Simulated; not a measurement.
# Molecular dynamics, with input and output: BH5O3 (part 1 of 4)

- system: BH5O3
- method: RKS PBE/6-31G*

It belongs to a series of runs on one base structure; here: dynamics from the highest image of the converged band. Figures and captions count atoms from 1; the log counts them from 0 in places.

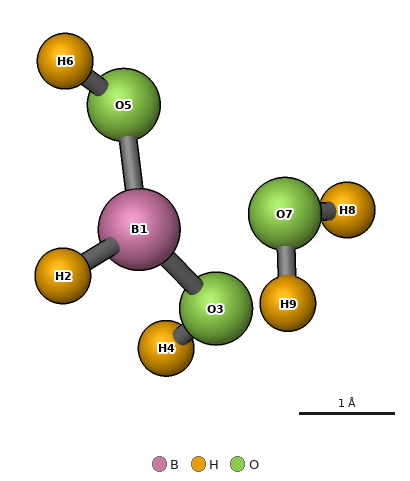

Fig. 1: The starting structure (ball-and-stick view, seen at a tilt; atoms are numbered from 1 in the order of the input). Bond lengths as drawn: B–H 1.22 Å, B–O 1.39 to 1.42 Å and H–O 0.97 to 0.98 Å.

**Input file**
```yaml
crystal:
  periodic: [false, false, false]
  atoms:
    - { symbol: B, position_ang: [-0.061957, -0.257113, 0.094067] }
    - { symbol: H, position_ang: [-0.319709, -1.013134, 1.018566] }
    - { symbol: O, position_ang: [1.285687, 0.051526, -0.23108] }
    - { symbol: H, position_ang: [1.730934, -0.70902, -0.645284] }
    - { symbol: O, position_ang: [-1.000034, -0.046201, -0.907387] }
    - { symbol: H, position_ang: [-1.875531, -0.345589, -0.597868] }
    - { symbol: O, position_ang: [-0.193097, 1.471727, 1.189684] }
    - { symbol: H, position_ang: [0.349548, 1.947625, 0.521683] }
    - { symbol: H, position_ang: [0.466862, 1.232178, 1.87422] }
basis:
  gaussian: { orbitals: "6-31G*" }
hamiltonian:
  xc: pbe
md:
  timestep: 0.5
  n_steps: 200
  ensemble: nve
  temperature: 300.0
  initial_velocities: maxwell_boltzmann
  seed: 4838
```

Machine: 1 thread of Arm Neoverse V2, 24 GiB of memory available, shared host.

Launch command:
```bash
dft run input.yaml --threads 1 --pin off --max-ram 2048MiB --backend cpu --events-out ev --progress --plain --runs-dir out
```

**Output**
```
Engine: dft, aarch64-unknown-linux-gnu
Functional definition: PBE
  parameter kappa = 0.804
  parameter beta = 0.06672455060314922
  exchange = pbe_x(kappa = kappa, mu = beta*pi^2/3)
  correlation = pbe_c(beta = beta)
782 factors; their error is unknown
mean field evaluation 1: about -6882.2831 eV, gradient 7.9e1 eV
mean field evaluation 2: about -6855.2969 eV, gradient 1.4e2 eV
mean field evaluation 4: about -6892.6056 eV, gradient 7.0e0 eV
mean field evaluation 8: about -6892.6565 eV, gradient 1.5e-1 eV
mean field -6892.65650507 eV, -253.3004545509 hartree, gradient 3.7e-5 eV, S^2 0.000000; 0 other end points of the search recorded, 0 dependent functions left out
the calculation of the forces begins
reference -6892.65652911 eV, -253.3004554346 hartree; 17, 17 occupied and 53, 53 virtual orbitals, 782 factors
md step     0: t =     0.00 fs  T =   300.0 K  F+E_penalty+E_count = -6892.65650507 eV  E_kin = 0.271446 eV  conserved = -6892.38505907 eV  (24 SCF iters)
these checks for a lower state are left out or cut short: starts, cluster_reference, orbital_swaps, neighbouring_geometries, increment
782 factors; their error is unknown
mean field evaluation 16: about -6892.6788 eV, gradient 1.3e0 eV
mean field -6892.64397978 eV, -253.2999942551 hartree, gradient 9.5e-6 eV, S^2 0.000000; 0 other end points of the search recorded, 0 dependent functions left out
the calculation of the forces begins
reference -6892.64400382 eV, -253.2999951386 hartree; 17, 17 occupied and 53, 53 virtual orbitals, 782 factors
md step     1: t =     0.50 fs  T =   286.5 K  F+E_penalty+E_count = -6892.64397978 eV  E_kin = 0.259228 eV  conserved = -6892.38475136 eV  (28 SCF iters)
[... from here on the SCF iterations and repeated set-up lines of each step are left out, up to the last step ...]
md step     2: t =     1.00 fs  T =   251.0 K  F+E_penalty+E_count = -6892.61102526 eV  E_kin = 0.227108 eV  conserved = -6892.38391718 eV  (28 SCF iters)
md step     3: t =     1.50 fs  T =   207.5 K  F+E_penalty+E_count = -6892.57068943 eV  E_kin = 0.187775 eV  conserved = -6892.38291453 eV  (28 SCF iters)
md step     4: t =     2.00 fs  T =   172.8 K  F+E_penalty+E_count = -6892.53855636 eV  E_kin = 0.156347 eV  conserved = -6892.38220968 eV  (28 SCF iters)
md step     5: t =     2.50 fs  T =   158.5 K  F+E_penalty+E_count = -6892.52557793 eV  E_kin = 0.143458 eV  conserved = -6892.38211944 eV  (28 SCF iters)
md step     6: t =     3.00 fs  T =   166.5 K  F+E_penalty+E_count = -6892.53325463 eV  E_kin = 0.150650 eV  conserved = -6892.38260435 eV  (28 SCF iters)
md step     7: t =     3.50 fs  T =   188.7 K  F+E_penalty+E_count = -6892.55412430 eV  E_kin = 0.170782 eV  conserved = -6892.38334204 eV  (28 SCF iters)
md step     8: t =     4.00 fs  T =   212.8 K  F+E_penalty+E_count = -6892.57655239 eV  E_kin = 0.192564 eV  conserved = -6892.38398801 eV  (27 SCF iters)
md step     9: t =     4.50 fs  T =   227.4 K  F+E_penalty+E_count = -6892.59011679 eV  E_kin = 0.205780 eV  conserved = -6892.38433696 eV  (27 SCF iters)
md step    10: t =     5.00 fs  T =   226.3 K  F+E_penalty+E_count = -6892.58907199 eV  E_kin = 0.204765 eV  conserved = -6892.38430717 eV  (27 SCF iters)
md step    11: t =     5.50 fs  T =   209.9 K  F+E_penalty+E_count = -6892.57382453 eV  E_kin = 0.189929 eV  conserved = -6892.38389563 eV  (28 SCF iters)
md step    12: t =     6.00 fs  T =   185.3 K  F+E_penalty+E_count = -6892.55090302 eV  E_kin = 0.167682 eV  conserved = -6892.38322108 eV  (27 SCF iters)
md step    13: t =     6.50 fs  T =   163.9 K  F+E_penalty+E_count = -6892.53086154 eV  E_kin = 0.148276 eV  conserved = -6892.38258514 eV  (28 SCF iters)
md step    14: t =     7.00 fs  T =   156.0 K  F+E_penalty+E_count = -6892.52349963 eV  E_kin = 0.141131 eV  conserved = -6892.38236825 eV  (28 SCF iters)
md step    15: t =     7.50 fs  T =   165.1 K  F+E_penalty+E_count = -6892.53215126 eV  E_kin = 0.149406 eV  conserved = -6892.38274493 eV  (28 SCF iters)
md step    16: t =     8.00 fs  T =   185.3 K  F+E_penalty+E_count = -6892.55114593 eV  E_kin = 0.167637 eV  conserved = -6892.38350874 eV  (28 SCF iters)
md step    17: t =     8.50 fs  T =   204.1 K  F+E_penalty+E_count = -6892.56887519 eV  E_kin = 0.184644 eV  conserved = -6892.38423134 eV  (25 SCF iters)
md step    18: t =     9.00 fs  T =   209.6 K  F+E_penalty+E_count = -6892.57423288 eV  E_kin = 0.189669 eV  conserved = -6892.38456436 eV  (27 SCF iters)
md step    19: t =     9.50 fs  T =   196.4 K  F+E_penalty+E_count = -6892.56206693 eV  E_kin = 0.177684 eV  conserved = -6892.38438251 eV  (27 SCF iters)
md step    20: t =    10.00 fs  T =   167.5 K  F+E_penalty+E_count = -6892.53530787 eV  E_kin = 0.151551 eV  conserved = -6892.38375656 eV  (27 SCF iters)
md step    21: t =    10.50 fs  T =   133.7 K  F+E_penalty+E_count = -6892.50389032 eV  E_kin = 0.120976 eV  conserved = -6892.38291422 eV  (28 SCF iters)
md step    22: t =    11.00 fs  T =   109.2 K  F+E_penalty+E_count = -6892.48104475 eV  E_kin = 0.098828 eV  conserved = -6892.38221665 eV  (28 SCF iters)
md step    23: t =    11.50 fs  T =   105.6 K  F+E_penalty+E_count = -6892.47759005 eV  E_kin = 0.095560 eV  conserved = -6892.38203006 eV  (27 SCF iters)
md step    24: t =    12.00 fs  T =   125.9 K  F+E_penalty+E_count = -6892.49636100 eV  E_kin = 0.113875 eV  conserved = -6892.38248615 eV  (28 SCF iters)
md step    25: t =    12.50 fs  T =   162.4 K  F+E_penalty+E_count = -6892.53026108 eV  E_kin = 0.146898 eV  conserved = -6892.38336259 eV  (29 SCF iters)
md step    26: t =    13.00 fs  T =   200.4 K  F+E_penalty+E_count = -6892.56559944 eV  E_kin = 0.181357 eV  conserved = -6892.38424272 eV  (28 SCF iters)
md step    27: t =    13.50 fs  T =   225.1 K  F+E_penalty+E_count = -6892.58845175 eV  E_kin = 0.203678 eV  conserved = -6892.38477397 eV  (28 SCF iters)
md step    28: t =    14.00 fs  T =   227.1 K  F+E_penalty+E_count = -6892.59027176 eV  E_kin = 0.205489 eV  conserved = -6892.38478285 eV  (28 SCF iters)
md step    29: t =    14.50 fs  T =   206.2 K  F+E_penalty+E_count = -6892.57082066 eV  E_kin = 0.186561 eV  conserved = -6892.38425923 eV  (27 SCF iters)
md step    30: t =    15.00 fs  T =   171.3 K  F+E_penalty+E_count = -6892.53833993 eV  E_kin = 0.154977 eV  conserved = -6892.38336314 eV  (28 SCF iters)
md step    31: t =    15.50 fs  T =   137.5 K  F+E_penalty+E_count = -6892.50685141 eV  E_kin = 0.124396 eV  conserved = -6892.38245509 eV  (28 SCF iters)
md step    32: t =    16.00 fs  T =   119.8 K  F+E_penalty+E_count = -6892.49041892 eV  E_kin = 0.108434 eV  conserved = -6892.38198523 eV  (28 SCF iters)
md step    33: t =    16.50 fs  T =   126.1 K  F+E_penalty+E_count = -6892.49630014 eV  E_kin = 0.114104 eV  conserved = -6892.38219615 eV  (28 SCF iters)
md step    34: t =    17.00 fs  T =   153.0 K  F+E_penalty+E_count = -6892.52133338 eV  E_kin = 0.138411 eV  conserved = -6892.38292239 eV  (28 SCF iters)
md step    35: t =    17.50 fs  T =   188.6 K  F+E_penalty+E_count = -6892.55435685 eV  E_kin = 0.170614 eV  conserved = -6892.38374255 eV  (27 SCF iters)
md step    36: t =    18.00 fs  T =   219.1 K  F+E_penalty+E_count = -6892.58253425 eV  E_kin = 0.198238 eV  conserved = -6892.38429639 eV  (25 SCF iters)
md step    37: t =    18.50 fs  T =   235.0 K  F+E_penalty+E_count = -6892.59702909 eV  E_kin = 0.212598 eV  conserved = -6892.38443157 eV  (27 SCF iters)
md step    38: t =    19.00 fs  T =   233.7 K  F+E_penalty+E_count = -6892.59564131 eV  E_kin = 0.211486 eV  conserved = -6892.38415544 eV  (27 SCF iters)
md step    39: t =    19.50 fs  T =   220.2 K  F+E_penalty+E_count = -6892.58281047 eV  E_kin = 0.199233 eV  conserved = -6892.38357750 eV  (28 SCF iters)
md step    40: t =    20.00 fs  T =   204.3 K  F+E_penalty+E_count = -6892.56775907 eV  E_kin = 0.184834 eV  conserved = -6892.38292489 eV  (28 SCF iters)
md step    41: t =    20.50 fs  T =   197.0 K  F+E_penalty+E_count = -6892.56075261 eV  E_kin = 0.178230 eV  conserved = -6892.38252225 eV  (28 SCF iters)
md step    42: t =    21.00 fs  T =   204.9 K  F+E_penalty+E_count = -6892.56805649 eV  E_kin = 0.185434 eV  conserved = -6892.38262274 eV  (28 SCF iters)
md step    43: t =    21.50 fs  T =   226.5 K  F+E_penalty+E_count = -6892.58816305 eV  E_kin = 0.204963 eV  conserved = -6892.38320003 eV  (28 SCF iters)
md step    44: t =    22.00 fs  T =   252.3 K  F+E_penalty+E_count = -6892.61223239 eV  E_kin = 0.228291 eV  conserved = -6892.38394174 eV  (28 SCF iters)
md step    45: t =    22.50 fs  T =   270.1 K  F+E_penalty+E_count = -6892.62881143 eV  E_kin = 0.244348 eV  conserved = -6892.38446322 eV  (27 SCF iters)
md step    46: t =    23.00 fs  T =   271.0 K  F+E_penalty+E_count = -6892.62976327 eV  E_kin = 0.245249 eV  conserved = -6892.38451462 eV  (27 SCF iters)
md step    47: t =    23.50 fs  T =   254.4 K  F+E_penalty+E_count = -6892.61425926 eV  E_kin = 0.230208 eV  conserved = -6892.38405151 eV  (27 SCF iters)
md step    48: t =    24.00 fs  T =   228.0 K  F+E_penalty+E_count = -6892.58951743 eV  E_kin = 0.206274 eV  conserved = -6892.38324373 eV  (28 SCF iters)
md step    49: t =    24.50 fs  T =   205.1 K  F+E_penalty+E_count = -6892.56805986 eV  E_kin = 0.185599 eV  conserved = -6892.38246051 eV  (27 SCF iters)
md step    50: t =    25.00 fs  T =   198.7 K  F+E_penalty+E_count = -6892.56192720 eV  E_kin = 0.179799 eV  conserved = -6892.38212781 eV  (27 SCF iters)
md step    51: t =    25.50 fs  T =   214.2 K  F+E_penalty+E_count = -6892.57622315 eV  E_kin = 0.193781 eV  conserved = -6892.38244183 eV  (27 SCF iters)
md step    52: t =    26.00 fs  T =   246.4 K  F+E_penalty+E_count = -6892.60618357 eV  E_kin = 0.222980 eV  conserved = -6892.38320404 eV  (27 SCF iters)
md step    53: t =    26.50 fs  T =   283.0 K  F+E_penalty+E_count = -6892.64006929 eV  E_kin = 0.256074 eV  conserved = -6892.38399543 eV  (27 SCF iters)
md step    54: t =    27.00 fs  T =   310.5 K  F+E_penalty+E_count = -6892.66543040 eV  E_kin = 0.280939 eV  conserved = -6892.38449138 eV  (27 SCF iters)
md step    55: t =    27.50 fs  T =   320.1 K  F+E_penalty+E_count = -6892.67422306 eV  E_kin = 0.289633 eV  conserved = -6892.38459017 eV  (25 SCF iters)
md step    56: t =    28.00 fs  T =   309.9 K  F+E_penalty+E_count = -6892.66469328 eV  E_kin = 0.280362 eV  conserved = -6892.38433173 eV  (28 SCF iters)
md step    57: t =    28.50 fs  T =   284.2 K  F+E_penalty+E_count = -6892.64095492 eV  E_kin = 0.257159 eV  conserved = -6892.38379570 eV  (27 SCF iters)
md step    58: t =    29.00 fs  T =   252.6 K  F+E_penalty+E_count = -6892.61166094 eV  E_kin = 0.228557 eV  conserved = -6892.38310399 eV  (28 SCF iters)
md step    59: t =    29.50 fs  T =   226.9 K  F+E_penalty+E_count = -6892.58782664 eV  E_kin = 0.205345 eV  conserved = -6892.38248193 eV  (28 SCF iters)
md step    60: t =    30.00 fs  T =   217.6 K  F+E_penalty+E_count = -6892.57913870 eV  E_kin = 0.196911 eV  conserved = -6892.38222798 eV  (28 SCF iters)
md step    61: t =    30.50 fs  T =   228.6 K  F+E_penalty+E_count = -6892.58940744 eV  E_kin = 0.206882 eV  conserved = -6892.38252594 eV  (28 SCF iters)
md step    62: t =    31.00 fs  T =   254.9 K  F+E_penalty+E_count = -6892.61392675 eV  E_kin = 0.230666 eV  conserved = -6892.38326117 eV  (28 SCF iters)
md step    63: t =    31.50 fs  T =   284.3 K  F+E_penalty+E_count = -6892.64130302 eV  E_kin = 0.257243 eV  conserved = -6892.38405990 eV  (28 SCF iters)
md step    64: t =    32.00 fs  T =   303.5 K  F+E_penalty+E_count = -6892.65915045 eV  E_kin = 0.274630 eV  conserved = -6892.38451999 eV  (27 SCF iters)
md step    65: t =    32.50 fs  T =   304.9 K  F+E_penalty+E_count = -6892.66028069 eV  E_kin = 0.275858 eV  conserved = -6892.38442235 eV  (28 SCF iters)
md step    66: t =    33.00 fs  T =   289.9 K  F+E_penalty+E_count = -6892.64610729 eV  E_kin = 0.262277 eV  conserved = -6892.38383032 eV  (27 SCF iters)
md step    67: t =    33.50 fs  T =   268.1 K  F+E_penalty+E_count = -6892.62563463 eV  E_kin = 0.242552 eV  conserved = -6892.38308259 eV  (28 SCF iters)
md step    68: t =    34.00 fs  T =   251.6 K  F+E_penalty+E_count = -6892.61024560 eV  E_kin = 0.227619 eV  conserved = -6892.38262709 eV  (28 SCF iters)
md step    69: t =    34.50 fs  T =   247.8 K  F+E_penalty+E_count = -6892.60696034 eV  E_kin = 0.224248 eV  conserved = -6892.38271259 eV  (28 SCF iters)
md step    70: t =    35.00 fs  T =   255.8 K  F+E_penalty+E_count = -6892.61469812 eV  E_kin = 0.231495 eV  conserved = -6892.38320271 eV  (27 SCF iters)
md step    71: t =    35.50 fs  T =   267.9 K  F+E_penalty+E_count = -6892.62617597 eV  E_kin = 0.242443 eV  conserved = -6892.38373268 eV  (27 SCF iters)
md step    72: t =    36.00 fs  T =   275.5 K  F+E_penalty+E_count = -6892.63326191 eV  E_kin = 0.249239 eV  conserved = -6892.38402245 eV  (27 SCF iters)
md step    73: t =    36.50 fs  T =   273.3 K  F+E_penalty+E_count = -6892.63131672 eV  E_kin = 0.247302 eV  conserved = -6892.38401480 eV  (27 SCF iters)
md step    74: t =    37.00 fs  T =   261.4 K  F+E_penalty+E_count = -6892.62035101 eV  E_kin = 0.236561 eV  conserved = -6892.38378958 eV  (26 SCF iters)
md step    75: t =    37.50 fs  T =   243.8 K  F+E_penalty+E_count = -6892.60401364 eV  E_kin = 0.220579 eV  conserved = -6892.38343420 eV  (28 SCF iters)
md step    76: t =    38.00 fs  T =   226.8 K  F+E_penalty+E_count = -6892.58821558 eV  E_kin = 0.205202 eV  conserved = -6892.38301339 eV  (27 SCF iters)
md step    77: t =    38.50 fs  T =   218.0 K  F+E_penalty+E_count = -6892.57988068 eV  E_kin = 0.197243 eV  conserved = -6892.38263730 eV  (27 SCF iters)
md step    78: t =    39.00 fs  T =   223.8 K  F+E_penalty+E_count = -6892.58497705 eV  E_kin = 0.202471 eV  conserved = -6892.38250597 eV  (27 SCF iters)
md step    79: t =    39.50 fs  T =   246.0 K  F+E_penalty+E_count = -6892.60539559 eV  E_kin = 0.222593 eV  conserved = -6892.38280253 eV  (28 SCF iters)
md step    80: t =    40.00 fs  T =   279.4 K  F+E_penalty+E_count = -6892.63632414 eV  E_kin = 0.252828 eV  conserved = -6892.38349602 eV  (28 SCF iters)
md step    81: t =    40.50 fs  T =   312.3 K  F+E_penalty+E_count = -6892.66689230 eV  E_kin = 0.282610 eV  conserved = -6892.38428277 eV  (27 SCF iters)
md step    82: t =    41.00 fs  T =   331.7 K  F+E_penalty+E_count = -6892.68484520 eV  E_kin = 0.300086 eV  conserved = -6892.38475882 eV  (27 SCF iters)
md step    83: t =    41.50 fs  T =   329.4 K  F+E_penalty+E_count = -6892.68272437 eV  E_kin = 0.298065 eV  conserved = -6892.38465918 eV  (27 SCF iters)
md step    84: t =    42.00 fs  T =   307.2 K  F+E_penalty+E_count = -6892.66194116 eV  E_kin = 0.277936 eV  conserved = -6892.38400471 eV  (27 SCF iters)
md step    85: t =    42.50 fs  T =   275.5 K  F+E_penalty+E_count = -6892.63242278 eV  E_kin = 0.249304 eV  conserved = -6892.38311881 eV  (27 SCF iters)
md step    86: t =    43.00 fs  T =   248.8 K  F+E_penalty+E_count = -6892.60762813 eV  E_kin = 0.225153 eV  conserved = -6892.38247519 eV  (27 SCF iters)
md step    87: t =    43.50 fs  T =   237.6 K  F+E_penalty+E_count = -6892.59739719 eV  E_kin = 0.215011 eV  conserved = -6892.38238597 eV  (28 SCF iters)
md step    88: t =    44.00 fs  T =   243.7 K  F+E_penalty+E_count = -6892.60325586 eV  E_kin = 0.220477 eV  conserved = -6892.38277876 eV  (28 SCF iters)
md step    89: t =    44.50 fs  T =   260.9 K  F+E_penalty+E_count = -6892.61934409 eV  E_kin = 0.236028 eV  conserved = -6892.38331603 eV  (27 SCF iters)
md step    90: t =    45.00 fs  T =   280.3 K  F+E_penalty+E_count = -6892.63732697 eV  E_kin = 0.253620 eV  conserved = -6892.38370731 eV  (27 SCF iters)
md step    91: t =    45.50 fs  T =   295.1 K  F+E_penalty+E_count = -6892.65086040 eV  E_kin = 0.266989 eV  conserved = -6892.38387121 eV  (27 SCF iters)
md step    92: t =    46.00 fs  T =   302.0 K  F+E_penalty+E_count = -6892.65711069 eV  E_kin = 0.273244 eV  conserved = -6892.38386647 eV  (27 SCF iters)
md step    93: t =    46.50 fs  T =   301.0 K  F+E_penalty+E_count = -6892.65610878 eV  E_kin = 0.272352 eV  conserved = -6892.38375642 eV  (27 SCF iters)
md step    94: t =    47.00 fs  T =   294.3 K  F+E_penalty+E_count = -6892.64982773 eV  E_kin = 0.266273 eV  conserved = -6892.38355510 eV  (26 SCF iters)
md step    95: t =    47.50 fs  T =   285.7 K  F+E_penalty+E_count = -6892.64180419 eV  E_kin = 0.258524 eV  conserved = -6892.38328022 eV  (28 SCF iters)
md step    96: t =    48.00 fs  T =   280.3 K  F+E_penalty+E_count = -6892.63661607 eV  E_kin = 0.253580 eV  conserved = -6892.38303609 eV  (28 SCF iters)
md step    97: t =    48.50 fs  T =   282.0 K  F+E_penalty+E_count = -6892.63812646 eV  E_kin = 0.255119 eV  conserved = -6892.38300735 eV  (28 SCF iters)
md step    98: t =    49.00 fs  T =   291.1 K  F+E_penalty+E_count = -6892.64674001 eV  E_kin = 0.263434 eV  conserved = -6892.38330618 eV  (28 SCF iters)
md step    99: t =    49.50 fs  T =   302.9 K  F+E_penalty+E_count = -6892.65789697 eV  E_kin = 0.274086 eV  conserved = -6892.38381092 eV  (28 SCF iters)
md step   100: t =    50.00 fs  T =   309.3 K  F+E_penalty+E_count = -6892.66403523 eV  E_kin = 0.279839 eV  conserved = -6892.38419625 eV  (28 SCF iters)
md step   101: t =    50.50 fs  T =   304.3 K  F+E_penalty+E_count = -6892.65949073 eV  E_kin = 0.275330 eV  conserved = -6892.38416099 eV  (28 SCF iters)
md step   102: t =    51.00 fs  T =   288.8 K  F+E_penalty+E_count = -6892.64497280 eV  E_kin = 0.261309 eV  conserved = -6892.38366335 eV  (27 SCF iters)
md step   103: t =    51.50 fs  T =   270.9 K  F+E_penalty+E_count = -6892.62810668 eV  E_kin = 0.245115 eV  conserved = -6892.38299167 eV  (27 SCF iters)
md step   104: t =    52.00 fs  T =   261.3 K  F+E_penalty+E_count = -6892.61903810 eV  E_kin = 0.236446 eV  conserved = -6892.38259238 eV  (28 SCF iters)
md step   105: t =    52.50 fs  T =   266.4 K  F+E_penalty+E_count = -6892.62376761 eV  E_kin = 0.241040 eV  conserved = -6892.38272772 eV  (28 SCF iters)
md step   106: t =    53.00 fs  T =   284.0 K  F+E_penalty+E_count = -6892.64024131 eV  E_kin = 0.256979 eV  conserved = -6892.38326253 eV  (28 SCF iters)
```

The PBE/6-31G* dynamics run behind this (9 atoms in its input) took 5.2 min of wall time on one thread of Arm Neoverse V2. The machine was shared, and the program was a development build.
